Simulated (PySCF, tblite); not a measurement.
# As15P14H15: electronic excitations, NMR shifts

What do calculations give for the electronic excitations, NMR shifts of As15P14H15?

Programs: tblite 0.8.0 and PySCF 2.14.0, with routines of our own; each step states its level. All values are computed. Atoms count from 0.

## Step 1: The starting structure

44 atoms, charge 0, multiplicity 1; geometry from: force field, distance geometry or constructed start.

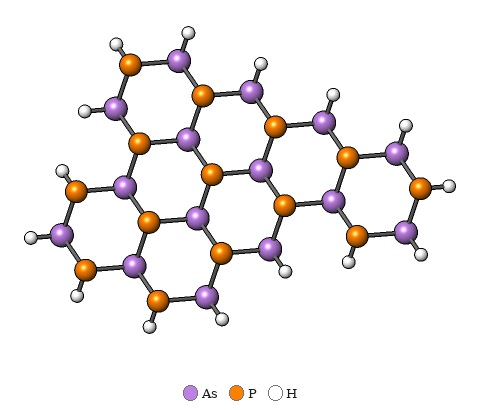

The starting geometry (arsenic purple, phosphorus orange, hydrogen white).

## Step 2: Optimising the geometry with GFN2-xTB

What the job is given:

```
{"job": {"kind": "relax", "xc": "GFN2-xTB", "basis": "xTB"}, "charge": 0, "multiplicity": 1}
As     6.750000    -3.309300    -0.658100
P      5.015400    -2.308200     0.636600
As     3.297300    -3.309800    -0.655500
P      3.291400    -5.296700     0.637300
As     5.017600    -6.299100    -0.653100
P      6.741800    -5.301600     0.640900
As    -1.887300    -0.315500    -0.659800
P     -3.610500     0.682300     0.645000
As    -5.337700    -0.319300    -0.656900
P     -5.343200    -2.311600     0.645100
As    -3.616000    -3.308700    -0.658600
P     -1.889900    -2.312800     0.643500
As     3.288700     2.673900    -0.651500
P      1.567800     3.669400     0.640800
As    -0.163100     2.678300    -0.656300
P     -0.162800     0.680200     0.649800
As     1.566000    -0.315300    -0.655600
P      3.291000     0.676200     0.642500
As     1.565000     5.665400    -0.654000
P     -0.158100     6.661300     0.646200
As    -1.889700     5.667400    -0.655000
P     -1.888300     3.671500     0.643300
As     5.022000    -0.312600    -0.649900
P      1.561400    -2.315100     0.642000
As    -3.613400     2.675800    -0.655600
P     -5.346500     3.669100     0.646000
As    -7.066200     2.675500    -0.657200
P     -7.067500     0.680200     0.644700
As    -0.160300    -3.307100    -0.658500
H      7.848800    -2.670500     0.177200
H      2.280100    -5.886900    -0.122300
H      5.016700    -7.569800     0.174000
H      7.759700    -5.887400    -0.123100
H     -6.353900    -2.898400    -0.117500
H     -3.612700    -4.579000     0.170500
H      4.395200     3.312000     0.170900
H      2.667400     6.300300     0.169700
H     -0.160000     7.835600    -0.123800
H     -2.988900     6.296300     0.173700
H      6.116400     0.322800     0.175000
H     -5.340500     4.840400    -0.117400
H     -8.163600     3.304200     0.177500
H     -8.077600     0.094300    -0.124800
H     -0.158300    -4.581300     0.172000
```

Command:

```console
OMP_NUM_THREADS=4 python large_run.py task.json out
```

The driver reads the jobs from task.json and runs them one after another.

Output:

```text
step      E/eV     max force
  0   -2147.87218    1.203
  1   -2148.17323    0.834
  2   -2148.43054    0.172
  3   -2148.43853    0.152
  4   -2148.47183    0.182
  5   -2148.48522    0.237
  6   -2148.49817    0.210
  7   -2148.50547    0.114
  8   -2148.50987    0.098
  9   -2148.51291    0.113
 10   -2148.51775    0.149
 11   -2148.52459    0.149
 12   -2148.53190    0.114
 13   -2148.53662    0.105
 14   -2148.53904    0.071
 15   -2148.54067    0.070
 16   -2148.54262    0.097
 17   -2148.54533    0.124
 18   -2148.54896    0.144
 19   -2148.55321    0.126
 20   -2148.55686    0.083
 21   -2148.55888    0.061
 22   -2148.55981    0.055
 23   -2148.56043    0.042
 24   -2148.56111    0.042
 25   -2148.56202    0.049
 26   -2148.56305    0.050
 27   -2148.56388    0.040
 28   -2148.56433    0.031
 29   -2148.56452    0.022
 30   -2148.56467    0.021
 31   -2148.56485    0.022
 32   -2148.56507    0.024
 33   -2148.56532    0.026
 34   -2148.56553    0.019
```

The steps of the relaxation:

```csv
step,energy from step 0 (eV),largest force (eV/Å)
0,0.0000,1.2028
1,-0.3011,0.8344
2,-0.5584,0.1720
3,-0.5664,0.1526
4,-0.5997,0.1816
5,-0.6130,0.2374
6,-0.6260,0.2095
7,-0.6333,0.1140
8,-0.6377,0.0984
10,-0.6456,0.1483
12,-0.6597,0.1134
14,-0.6669,0.0714
16,-0.6704,0.0962
18,-0.6768,0.1440
20,-0.6847,0.0829
22,-0.6876,0.0544
24,-0.6889,0.0423
26,-0.6909,0.0500
28,-0.6922,0.0316
30,-0.6925,0.0205
31,-0.6927,0.0220
32,-0.6929,0.0243
33,-0.6931,0.0258
34,-0.6934,0.0199
```

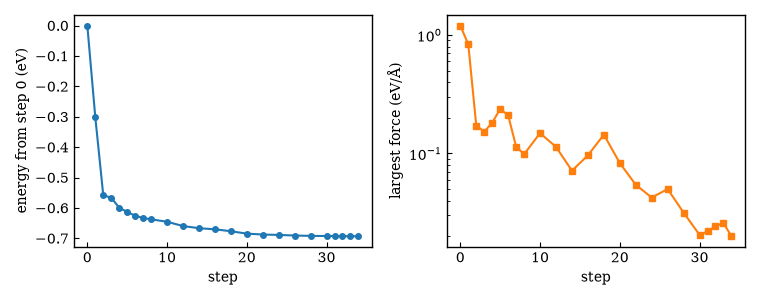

Energy and largest force along the relaxation.

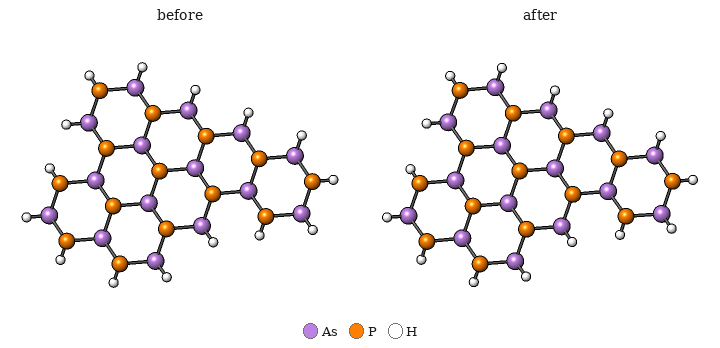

Before and after, at one scale.

Distances of close pairs at the start and the end, largest changes first:

```csv
bond,before (Å),after (Å),change (Å)
P9–As10,2.383,2.314,-0.069
P11–As28,2.382,2.321,-0.061
P3–As4,2.377,2.316,-0.061
As26–P27,2.382,2.322,-0.061
P19–As20,2.383,2.324,-0.059
As0–P1,2.385,2.328,-0.057
As2–P23,2.385,2.328,-0.057
P25–As26,2.375,2.320,-0.055
```

The final coordinates are the input of the step that follows.

## Step 3: Electronic excitations: TDDFT PBE/def2-SVP

What the job is given:

```
{"job": {"kind": "uv", "basis": "def2-SVP", "grid": 1, "kgrid": 0, "vcut": null, "nstates": 6, "ntriplets": 2, "tda": false, "delta": ["ip_vertical"], "pop": true, "xc": "PBE"}, "charge": 0, "multiplicity": 1}
As     6.763251    -3.291172    -0.632243
P      5.009825    -2.300649     0.535553
As     3.269144    -3.315541    -0.663589
P      3.303364    -5.285130     0.572917
As     5.022782    -6.325667    -0.577422
P      6.760816    -5.288967     0.562488
As    -1.892549    -0.316651    -0.599355
P     -3.617035     0.685699     0.619216
As    -5.337085    -0.325991    -0.598370
P     -5.336395    -2.319901     0.600875
As    -3.633469    -3.318954    -0.605144
P     -1.894961    -2.329185     0.580585
As     3.303393     2.672471    -0.656381
P      1.580425     3.673327     0.547175
As    -0.168245     2.659622    -0.637948
P     -0.151866     0.684864     0.604154
As     1.550412    -0.326119    -0.633284
P      3.306648     0.678631     0.546121
As     1.590271     5.681831    -0.631380
P     -0.138465     6.669378     0.568026
As    -1.898939     5.700458    -0.598914
P     -1.886653     3.693767     0.584695
As     5.022461    -0.310093    -0.669407
P      1.552168    -2.333856     0.564162
As    -3.614455     2.676480    -0.615563
P     -5.349245     3.682121     0.578308
As    -7.104656     2.674341    -0.555583
P     -7.075552     0.659770     0.598006
As    -0.184075    -3.323978    -0.631647
H      7.788362    -2.682687     0.314593
H      2.316122    -5.863024    -0.257924
H      5.029848    -7.496100     0.399177
H      7.731660    -5.858946    -0.292918
H     -6.328174    -2.867023    -0.241289
H     -3.610530    -4.540626     0.298238
H      4.359135     3.283827     0.259533
H      2.636950     6.269689     0.307200
H     -0.142122     7.805370    -0.276125
H     -2.917750     6.307407     0.359732
H      6.086947     0.283487     0.247079
H     -5.345278     4.792316    -0.298984
H     -8.125777     3.258924     0.412533
H     -8.034506     0.085834    -0.264659
H     -0.192500    -4.543465     0.277477
```

Level: TDDFT PBE/def2-SVP, vertical, gas phase, core orbitals frozen in the response.

Output:

```text
start: PBE on a coarse grid of 224410 points
cycle   1  E = -38313.6716806121  dE = -7.333e+00  |g| = 9.860e-01  |ddm| = 8.479e+00
cycle   2  E = -38313.6340700590  dE =  3.761e-02  |g| = 1.036e+00  |ddm| = 1.527e+00
cycle   3  E = -38313.6788019674  dE = -4.473e-02  |g| = 4.949e-01  |ddm| = 1.492e+00
cycle   4  E = -38313.7607074873  dE = -8.191e-02  |g| = 9.152e-02  |ddm| = 8.516e-01
cycle   5  E = -38313.7629718524  dE = -2.264e-03  |g| = 4.112e-02  |ddm| = 1.866e-01
cycle   6  E = -38313.7635518400  dE = -5.800e-04  |g| = 1.060e-02  |ddm| = 8.296e-02
cycle   7  E = -38313.7635943298  dE = -4.249e-05  |g| = 5.548e-03  |ddm| = 2.506e-02
final grid: 224410 points
cycle   8  E = -38313.7634922339  dE =  1.021e-04  |g| = 1.610e-02  |ddm| = 3.683e-02
cycle   9  E = -38313.7626633690  dE =  8.289e-04  |g| = 5.043e-02  |ddm| = 1.120e-01
cycle  10  E = -38313.7635844845  dE = -9.211e-04  |g| = 4.654e-03  |ddm| = 8.681e-02
cycle  11  E = -38313.7635939385  dE = -9.454e-06  |g| = 7.233e-04  |ddm| = 8.575e-03
cycle  12  E = -38313.7635866736  dE =  7.265e-06  |g| = 1.780e-04  |ddm| = 1.388e-03
cycle  13  E = -38313.7635910012  dE = -4.328e-06  |g| = 4.533e-05  |ddm| = 3.165e-04
converged SCF energy = -38313.7635910012

Static polarisability (au): isotropic 921.838, principal 409.825 1000.693 1354.996

Singlet excitations
state   eV       nm        f      main configurations
  1   2.4433    507.4   0.00019   H->L 0.93
  2   2.4785    500.2   0.00240   H-1->L 0.77, H-2->L 0.21
  3   2.4931    497.3   0.00296   H-2->L 0.72, H-1->L 0.20
  4   2.5352    489.1   0.00006   H->L+1 0.89
  5   2.5539    485.5   0.00044   H-1->L+1 0.79, H-3->L 0.13
  6   2.5673    482.9   0.00014   H-3->L 0.81, H-1->L+1 0.10

Triplet excitations (Tamm-Dancoff, eV): 2.3570 2.3718
```

Run time: 2.4 min. Hardware: 4 threads of Arm Neoverse N1, shared host; peak memory 2.9 GiB.

Warnings kept with the result: ip_vertical: open-shell SCF did not converge.

Frontier orbitals and where they lie:

```csv
orbital,eV,atoms
HOMO−4,-5.47,"P17 13 %, P27 9 %, As26 6 %"
HOMO−3,-5.28,"P1 11 %, As24 8 %, P21 8 %"
HOMO−2,-5.19,"P13 12 %, P7 9 %, P11 8 %"
HOMO−1,-5.16,"As16 17 %, P23 15 %, P17 12 %"
HOMO,-5.15,"P7 12 %, P21 12 %, As24 10 %"
LUMO,-2.73,"As16 10 %, As14 8 %, P15 7 %"
LUMO+1,-2.65,"As6 10 %, P15 8 %, As16 7 %"
LUMO+2,-2.55,"As14 10 %, As6 9 %, P11 8 %"
LUMO+3,-2.49,"As10 6 %, As12 6 %, As24 6 %"
```

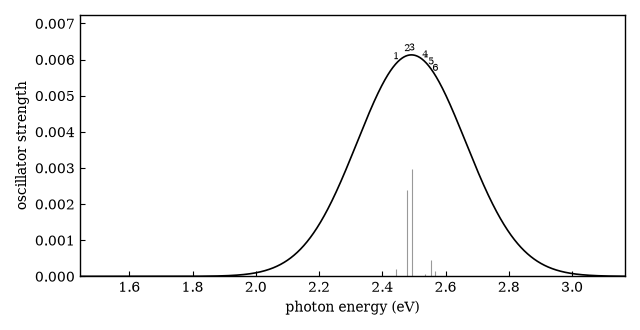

Absorption spectrum from the 6 singlet states computed; above the last one it falls off for lack of states. Lines are broadened to a width of 0.40 eV (Gaussian).

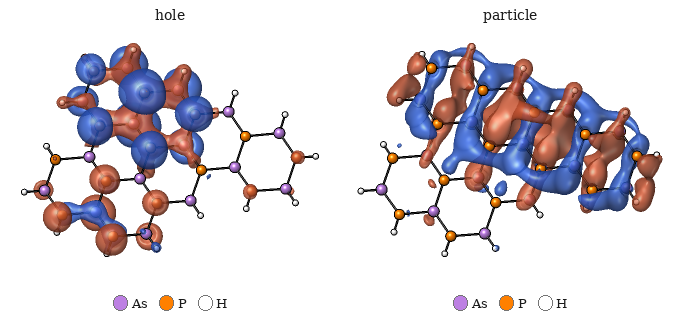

Leading natural transition orbitals of singlet state 3: the electron leaves the hole (left) for the particle orbital (right).

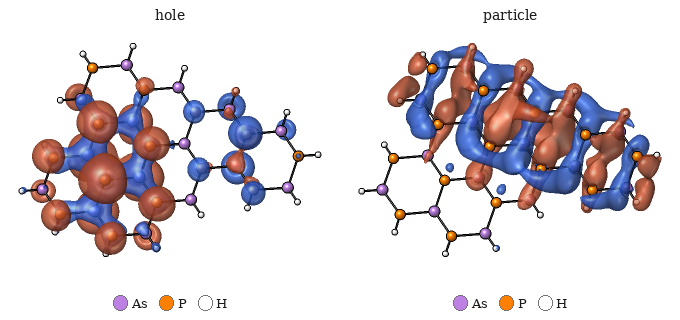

Leading natural transition orbitals of singlet state 1: the electron leaves the hole (left) for the particle orbital (right).

Ground-state properties from the same run:

```csv
property,computed
dipole moment (D),2.62
polarisability (Å³),136.60
HOMO–LUMO gap (eV),2.42
−ε(HOMO) (eV),5.15
```

The fields below are evaluated on a grid from the run's orbitals.

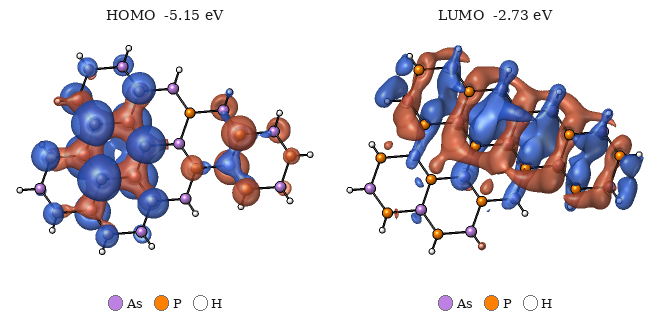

PBE/def2-SVP orbitals near the gap, drawn at the value that encloses 70 % of each; the two colours are the two signs.

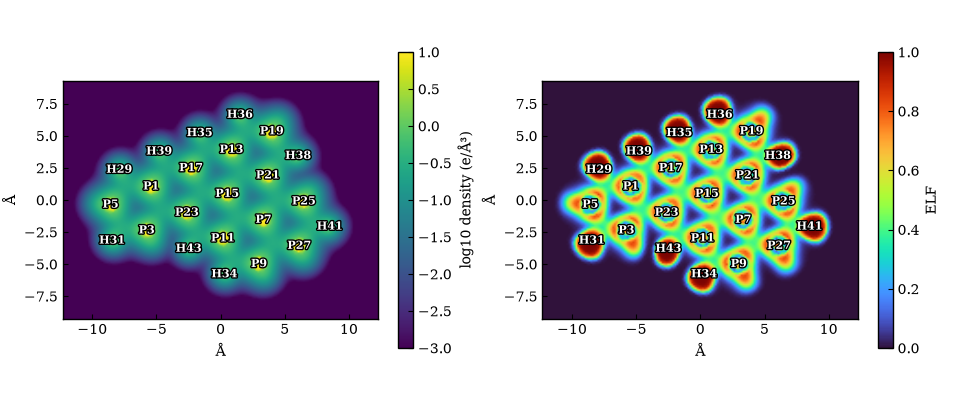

Density (left) and ELF (right) in a plane through or near 23 of the atoms.

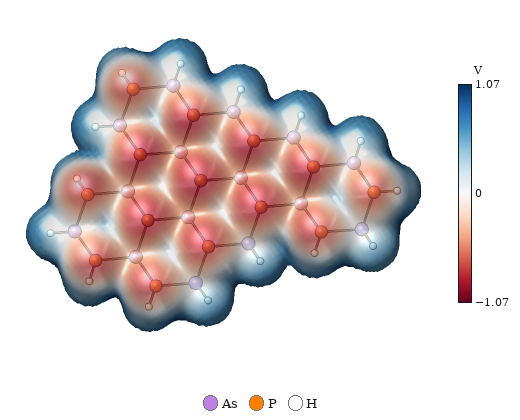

Electrostatic potential on the surface of density 0.002 e/bohr³; red is low, blue high. It runs from -0.84 V near P15 to 1.07 V near H33.

[end of part 1 of 2]
